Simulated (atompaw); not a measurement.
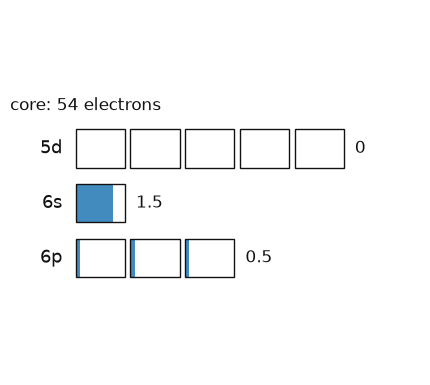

Fig. 1: The valence shells of the reference configuration: a box for each of the 2l + 1 orbitals, shaded by the share of the shell that is filled, with the electron count at the right.

# Pseudopotential generation, with input and output: Ba

Barium (Ba, Z = 56), core [Xe], reference valence 5d0 6s1.5 6p0.5, valence charge 2. Computed at this level: PAW (atompaw) potential, PBEsol, scalar-relativistic, made with atompaw 4.2.0.5.

**Results in brief**

- outcome: generated, with a ghost state
- cutoffs needed: 6 Ry or less and 12 Ry (the cutoffs, on a coarse ladder, from which the occupation-weighted sum of valence levels, in a spherical-Bessel basis at the reference potential, stays within 10 and 1 mRy of its value at 400 Ry); ghost states and empty shells don't enter this sum
- ghost test: ghost states below the valence levels: p at -19.0 eV, s at -9.0 eV (spherical-Bessel basis up to 400 Ry, 20 bohr box)
- lowest eigenvalue of the overlap operator S in a Bessel basis (separate test): 0.34 (s channel)
- overlap eigenvalues printed by atompaw (projector basis): 0.0248, 0.119, 7.68, 177, 276, 2.28e+04
- share of each valence orbital outside the PAW sphere: 6s 88 %, 6p 96 %, 5d 53 %
- range over which the phases arctan(r u′/u) at the test radius agree within 0.05 rad (a looser test near the poles than one of phase shifts): s: between about -0.6 and 0.4 Ry; d: up to about 2.8 Ry; p: not judged, the stored energies step over a narrow level
- valence energy, all-electron and PAW: −388.8519 and −388.8519 Ry
- hardware: 1 CPU thread, shared host
- wall time: 14 s

**Remarks**

The potential has a bound ghost state, so it can't be used as it stands.

**Input**
```
Ba 56
GGA-PBESOL scalarrelativistic loggrid 2001 logderivrange -2 5 176
6 6 5 0 0 0
6 0 1.5
6 1 0.5
5 2 0
0 0 0
c
c
c
c
c
v
c
c
c
c
v
c
c
v
2
3.00 2.85 2.75 2.10
y
2.5
n
y
0.25
n
y
1
n
custom polynom2 7 10 vanderbiltortho sinc
bessel
3.00
3.00
3.00
3.00
3.00
3.00
```

The lines that ask for output files, and the closing END, are left off the end of the input.

Command:
```bash
atompaw < Ba.input > Ba.log
```

**Log**
```
 Completed calculations for Ba (AE)

 Exchange-correlation type: GGA, Perdew-Burke-Ernzerhof modified (PBEsol)

 Radial integration grid is logarithmic
 r0 =   1.1975110E-04 h =   6.7060616E-03   n =      2001 rmax =   8.0000000E+01

 Scalar relativistic calculation

 AEatom converged in  35 iterations
   nz     =  56.00
   delta  =       1.071611081889E-14

 All Electron Orbital energies:
  n  l      occupancy      energy
  1  0      2.0000000E+00 -2.7373390E+03
  2  0      2.0000000E+00 -4.3272375E+02
  3  0      2.0000000E+00 -9.1360882E+01
  4  0      2.0000000E+00 -1.7947397E+01
  5  0      2.0000000E+00 -2.5206892E+00
  6  0      1.5000000E+00 -2.6078312E-01
  2  1      6.0000000E+00 -3.8808590E+02
  3  1      6.0000000E+00 -7.7052724E+01
  4  1      6.0000000E+00 -1.3331139E+01
  5  1      6.0000000E+00 -1.4198629E+00
  6  1      5.0000000E-01 -1.1009873E-01
  3  2      1.0000000E+01 -5.6260222E+01
  4  2      1.0000000E+01 -6.6302788E+00
  5  2      0.0000000E+00 -1.7972261E-01

 Total energy
   Total                    :   -16264.64914111422149

 ---
 Completed calculations for Ba (SC)

 Exchange-correlation type: GGA, Perdew-Burke-Ernzerhof modified (PBEsol)

 Radial integration grid is logarithmic
 r0 =   1.1975110E-04 h =   6.7060616E-03   n =      2001 rmax =   8.0000000E+01

 Scalar relativistic calculation

 SCatom converged in   4 iterations
   nz     =  56.00
   delta  =       9.173599532691E-16

 Valence Electron Orbital energies:
  n  l      occupancy      energy
   6  0      1.5000000E+00 -2.6078312E-01
   6  1      5.0000000E-01 -1.1009873E-01
   5  2      0.0000000E+00 -1.7972261E-01

 Total energy
   Total                    :   -16264.64914111498365
   Valence                  :     -388.85187048022613

 PAW parameters:
       lmax =            2
         rc =    3.0123612551233894
        irc =         1512
   rc_shape =    2.8550048942106190
    rc_vloc =    2.7608588778836238
    rc_core =    2.1112622868137252
   Vloc: truncated form - Vps(r)=A.sin(qr)/r for r<rc
   Projector type: improved polynomial pseudization + Vanderbilt ortho.
   Sinc^2 compensation charge shape zeroed at   2.8550E+00

 Number of basis functions     6
 No.   n  nodes  l      Energy         Cp coeff         Occ
  1    6    5    0   -0.2607831E+00  0.3336462E+02  0.1500000E+01
  2  999    6    0    0.2500000E+01  0.7370125E-01  0.0000000E+00
  3    6    4    1   -0.1100987E+00  0.1432140E+04  0.5000000E+00
  4  999    5    1    0.2500000E+00  0.3482233E+02  0.0000000E+00
  5    5    2    2   -0.1797226E+00 -0.2626000E+02  0.0000000E+00
  6  999    3    2    0.1000000E+01 -0.2441104E+00  0.0000000E+00

 Eigenvalues of overlap operator (in the basis of projectors):
    1        2.47835722E-02
    2        1.19068115E-01
    3        7.67738661E+00
    4        1.76624861E+02
    5        2.76257598E+02
    6        2.28257128E+04

 Orbital leakage outside PAW augmentation regions
   orb  is_core?  %out_of_sphere
   1 0    T           0.00
   2 0    T          -0.00
   3 0    T          -0.00
   4 0    T           0.00
   5 0    T           1.80
   6 0    F          88.42
   2 1    T           0.00
   3 1    T           0.00
   4 1    T           0.00
   5 1    T           6.69
   6 1    F          96.06
   3 2    T           0.00
   4 2    T           0.00
   5 2    F          53.47

 Summary of PAW energies
   Total valence energy     :   -388.85186687309084
   Smooth energy            :     -5.16473564944964
   One center               :   -383.68713122364119
   Smooth kinetic           :      0.29752848258563
   Vloc energy              :      0.01819071261899
   Smooth exch-corr         :     -9.60783362621208
   One-center xc            :   -378.82941377570791
```

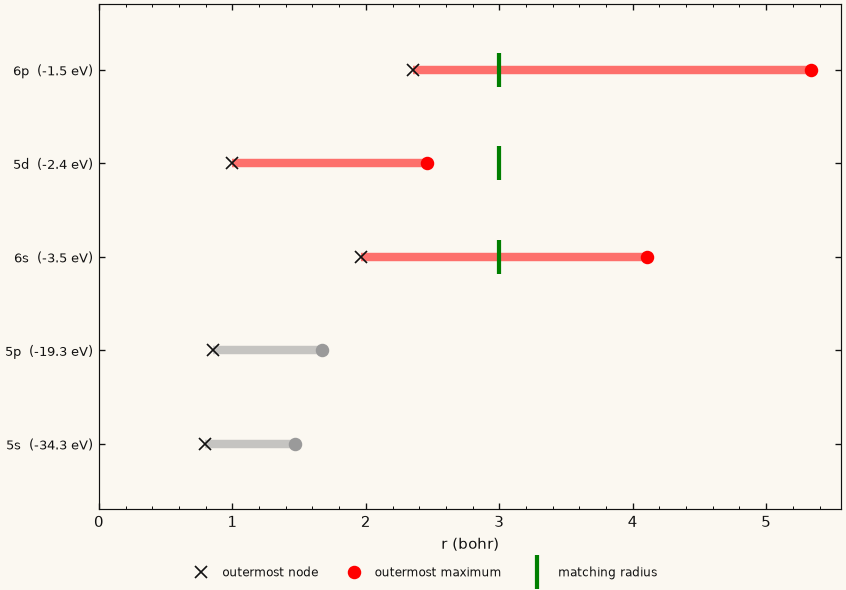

Fig. 2: Outer shells of the all-electron reference atom: each bar runs from the outermost node (or the nucleus) to the outermost maximum of u(r); the tick is the radius chosen for the pseudo-wave. Shells without a tick have no pseudo-wave of their own. Levels, nodes and maxima are from ld1.x, scalar-relativistic.

- Radii against the shells: 6s: 3.00 bohr, between node and maximum; 5d: 3.00 bohr, outside the maximum; 6p: 3.00 bohr, between node and maximum.

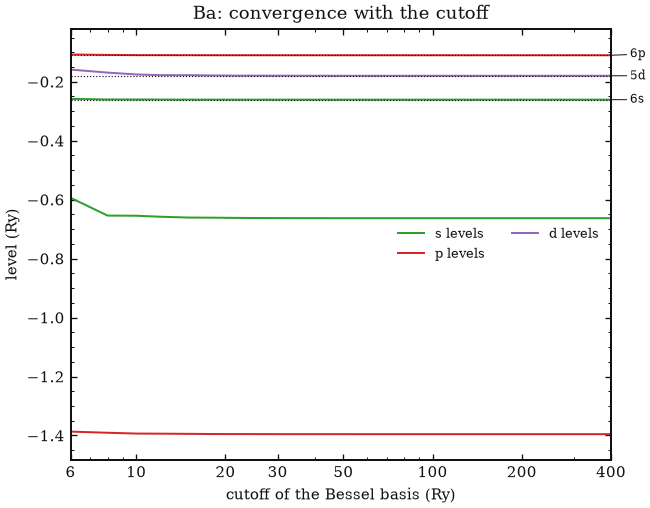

Fig. 3: The pseudo-atom Hamiltonian at the reference potential is diagonalised in spherical Bessel functions (20 bohr box) up to the cutoff. Curves: the lowest levels of each channel that holds a bound state. Dotted lines: the all-electron valence levels.

- Ghost states: below the valence levels: p at -19.0 eV, s at -9.0 eV. A ghost is a state of the pseudo-atom that lies below a valence level of its channel, or is bound in a channel without one, and matches no all-electron valence level; bound levels above the valence ones can be real empty states. The p ghost lies close to the 5p core level of the all-electron atom (-1.42 Ry), so the potential binds a state that should have stayed in the core. In Ry: p -1.40, s -0.66.
- Onset of the ghost: the lowest p curve lies clearly below the lowest valence level of its channel already at the lowest cutoff, 6 Ry, and ends at -1.40 Ry.
- All-electron valence levels: 6s: -0.26 Ry; 6p: -0.11 Ry; 5d: -0.18 Ry.

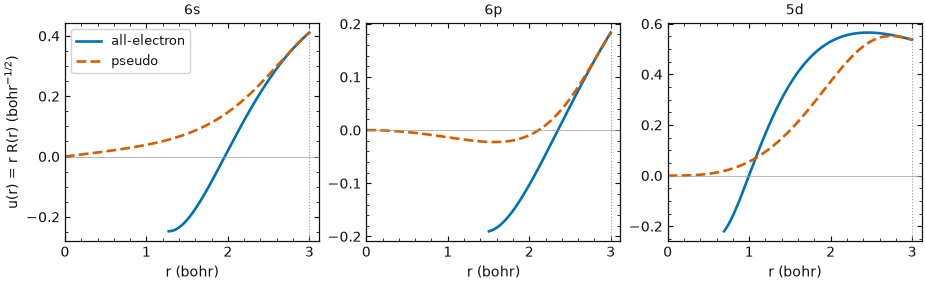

Fig. 4: All-electron valence functions (solid) with their pseudo partners (dashed). Dotted lines mark the matching radii. The innermost oscillations of some all-electron curves aren't drawn. Pseudo-waves: 6s has no node; 6p has a node at about 2.1 bohr; 5d has no node. The node in 6p is a flaw: the lowest valence state of a channel should be nodeless.
